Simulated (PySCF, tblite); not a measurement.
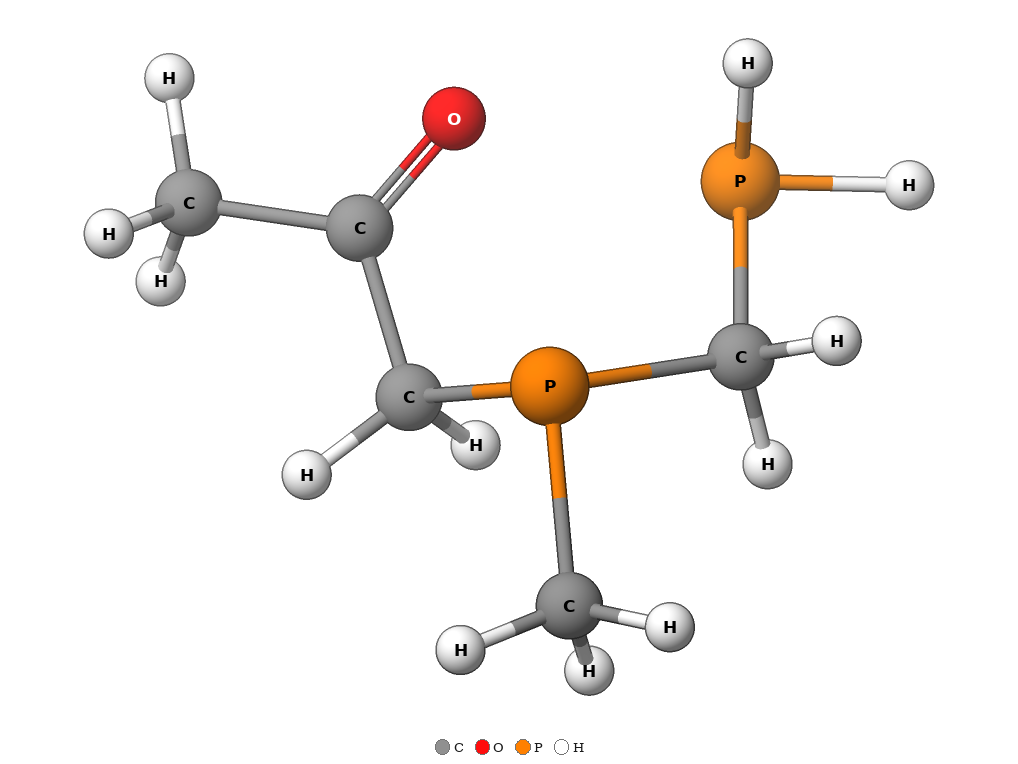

A ball-and-stick model of a molecule.

Computed geometry: GFN2-xTB optimisation. A GFN2-xTB frequency run at this geometry shows a minimum.

Identify the structure.

The molecule is C5H12OP2. Its SMILES string is `CC(=O)CP(C)CP`. It has no ring. Among its groups: ketone. The point group is C1. Coordination: 4 C tetrahedral; 1 C trigonal planar; 2 P trigonal pyramidal.

More results for the same structure follow; atom numbers are the same in all pictures, views and colours differ.

## Geometry

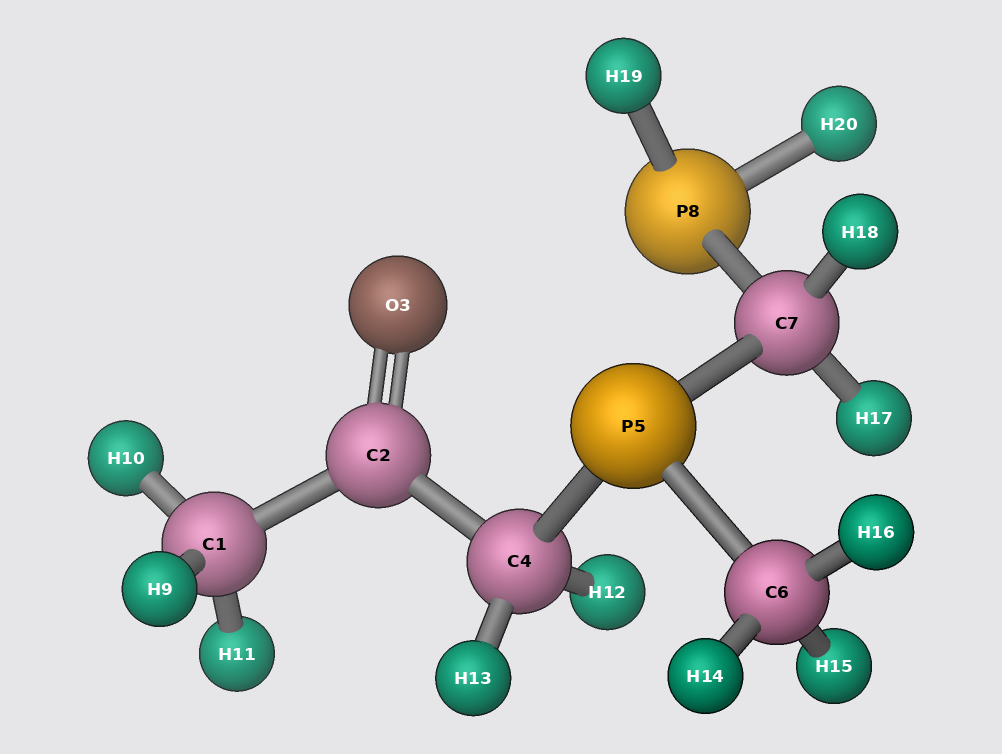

The atoms are numbered. A GFN2-xTB frequency run at this geometry shows a minimum.

Which atoms are bonded, and how long are the bonds? Leave out bonds to hydrogen.

```json
{"bond": "C1–C2", "length (Å)": "1.502", "order": "single"}
{"bond": "C2–O3", "length (Å)": "1.210", "order": "double"}
{"bond": "C2–C4", "length (Å)": "1.499", "order": "single"}
{"bond": "C4–P5", "length (Å)": "1.877", "order": "single"}
{"bond": "P5–C6", "length (Å)": "1.853", "order": "single"}
{"bond": "P5–C7", "length (Å)": "1.858", "order": "single"}
{"bond": "C7–P8", "length (Å)": "1.870", "order": "single"}
```

## NMR shielding

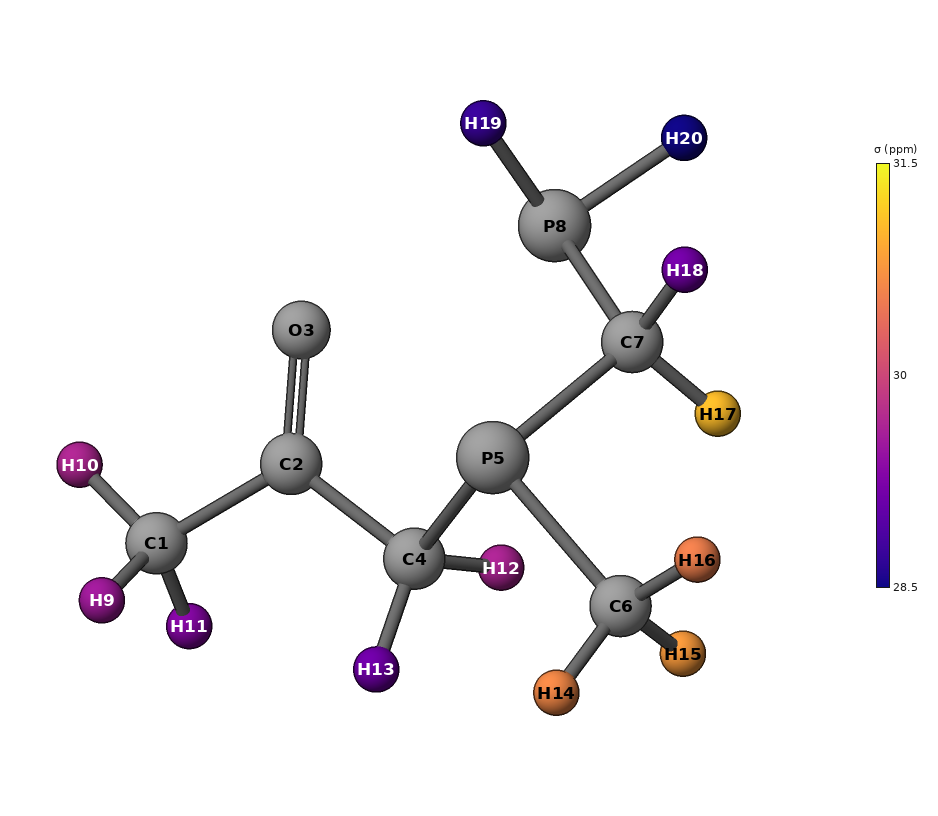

Atoms are coloured by their isotropic NMR shieldings (H only, the others grey). A GFN2-xTB frequency run at this geometry shows a minimum. Properties computed with GIAO PBE0/pcSseg-1 NMR shielding, non-relativistic, gas phase (PySCF 2.14.0).

**Which H atom is the most shielded (lowest chemical shift)?**

H17 (31.07 ppm).

**Which H atom is the least shielded (highest chemical shift)?**

H20 (28.51 ppm).

**How wide is the range of H shifts?**

2.56 ppm.

Give the isotropic NMR shieldings of the H atoms atom by atom.

```csv
atom,σ (ppm)
H9,29.54
H10,29.67
H11,29.33
H12,29.65
H13,29.15
H14,30.66
H15,30.80
H16,30.57
H17,31.07
H18,29.18
H19,28.76
H20,28.51
```

## Dipole moment

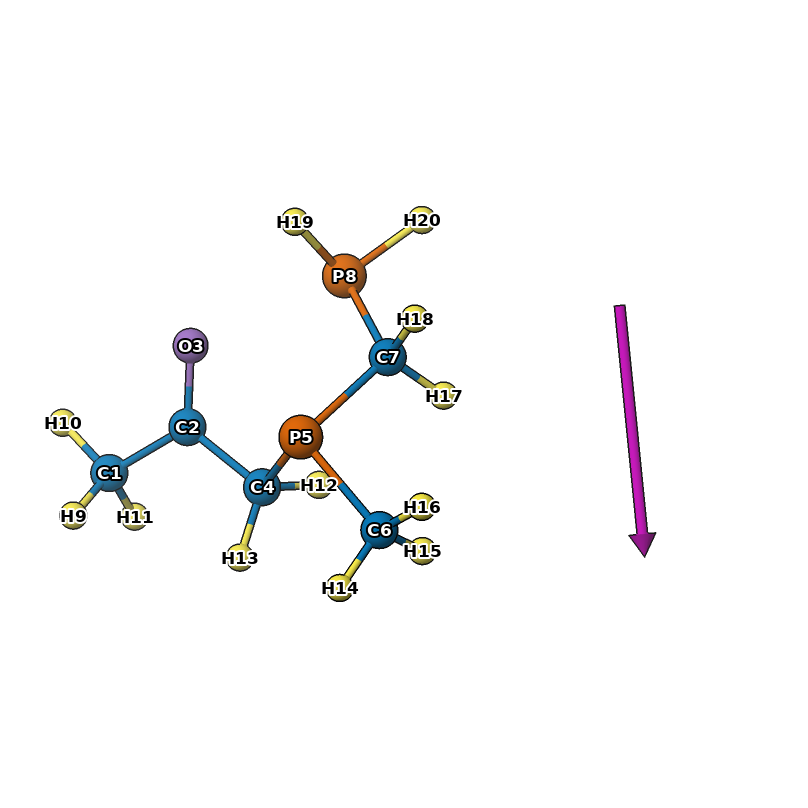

The arrow beside the molecule shows the direction of the dipole moment, from the negative to the positive end (its length means nothing). A GFN2-xTB frequency run at this geometry shows a minimum. Level of theory: PBE0/pcSseg-1, gas phase (PySCF 2.14.0).

**Estimate the dipole moment.**

3.37 D; it points from the side of H19 to the side of H14 (the outermost atoms at the two ends).

## Quadrupole coupling

A GFN2-xTB frequency run at this geometry shows a minimum. Electric field gradients from the ground-state density, PBE0/pcSseg-1 (PySCF 2.14.0), non-relativistic apart from any core potentials.

Give the largest field-gradient component, the quadrupole coupling constant and the asymmetry for 17O at O3 (Q = −25.6 mb), 2H at H9 (Q = 2.86 mb), 2H at H10 (Q = 2.86 mb).

```tsv
atom	V_zz (a.u.)	e²qQ/h (MHz)	η
O3	−1.854	11.15	0.44
H9	0.312	0.210	0.03
H10	0.313	0.210	0.01
```

## Charges

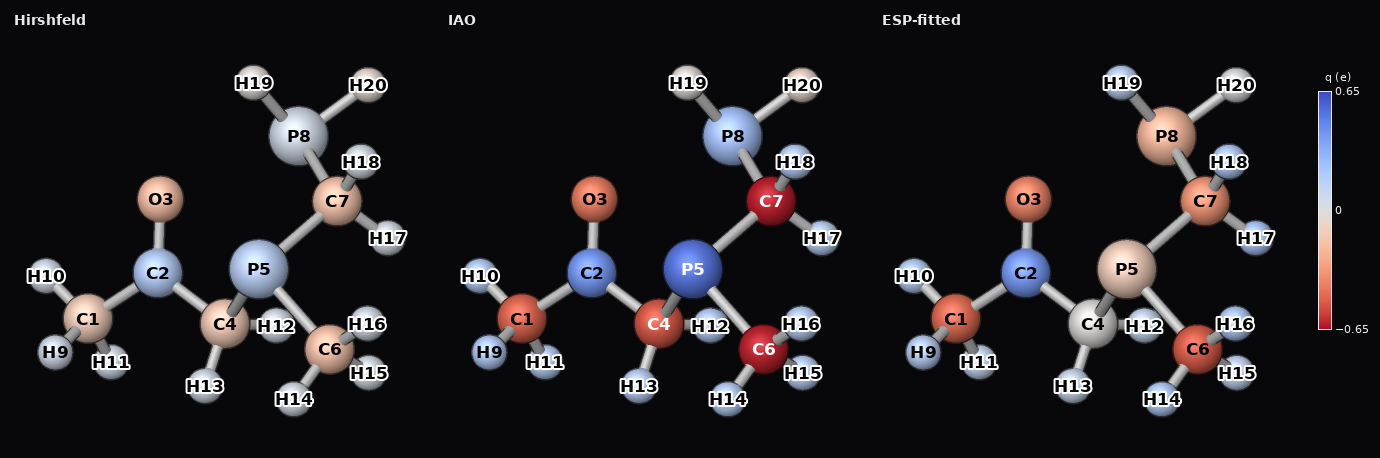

Atomic charges of one calculation by 3 schemes, on one colour scale. A GFN2-xTB frequency run at this geometry shows a minimum. Level of theory: PBE0/pcSseg-1 (PySCF 2.14.0).

**Which scheme gives the most polar picture (largest mean size of the charges)?**

The IAO charges are the largest in size here, and the Hirshfeld charges the smallest.

**On which atom do the schemes disagree most?**

On P5 (from −0.11 to 0.51 e).

List the charges (e), one line for each set of equivalent atoms.

| atom | Hirshfeld | IAO | ESP-fitted |
| --- | --- | --- | --- |
| C1 | −0.12 | −0.47 | −0.45 |
| C2 | 0.17 | 0.40 | 0.40 |
| O3 | −0.19 | −0.41 | −0.38 |
| C4 | −0.13 | −0.50 | −0.01 |
| P5 | 0.15 | 0.51 | −0.11 |
| C6 | −0.17 | −0.61 | −0.49 |
| C7 | −0.16 | −0.62 | −0.33 |
| P8 | 0.06 | 0.22 | −0.20 |
| H9 | 0.06 | 0.17 | 0.15 |
| H10 | 0.05 | 0.17 | 0.16 |
| H11 | 0.06 | 0.16 | 0.10 |
| H12 | 0.05 | 0.16 | 0.09 |
| H13 | 0.05 | 0.15 | 0.08 |
| H14 | 0.04 | 0.15 | 0.17 |
| H15 | 0.04 | 0.14 | 0.11 |
| H16 | 0.04 | 0.16 | 0.18 |
| H17 | 0.03 | 0.14 | 0.20 |
| H18 | 0.04 | 0.16 | 0.18 |
| H19 | −0.02 | −0.02 | 0.14 |
| H20 | −0.04 | −0.06 | 0.02 |

The geometry is semi-empirical. Around P such bond lengths and angles can be off by a tenth of an ångström or more and by several degrees, and values that hang on the shape move with them.

Run time: one of the runs behind this, the PBE0/pcSseg-1 NMR shielding run (20 atoms in its input), took 39 s of wall time on one thread (processor not recorded).
